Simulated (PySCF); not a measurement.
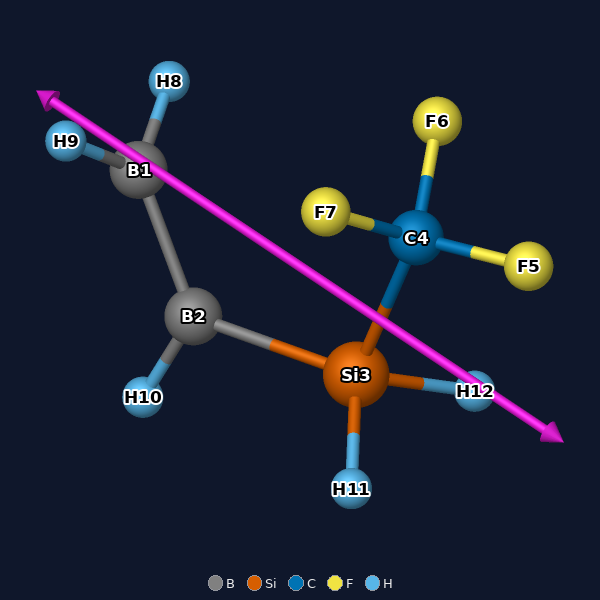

The double arrow shows the direction of the transition dipole to excited singlet state 3 (its length means nothing). The computed structure is the end point of a GFN2-xTB optimisation. No frequency run is at hand to confirm it as a minimum. Properties computed with TDDFT B3LYP/def2-SVPD, vertical, gas phase, core orbitals frozen in the response (PySCF 2.14.0).

**Give its energy, strength and character.**

5.30 eV (234 nm), oscillator strength 0.026, mainly HOMO → LUMO+1 (weight 0.87); transition dipole 1.15 D.

The geometry is semi-empirical. Around B, Si such bond lengths and angles can be off by a tenth of an ångström or more and by several degrees, and values that hang on the shape move with them.

Time and hardware: the TDDFT B3LYP/def2-SVPD run behind this (12 atoms in its input) took 47 s (wall time) on one thread of Arm Neoverse N1, with a peak memory of 0.8 GiB. The host was shared with other jobs, which can slow a run.
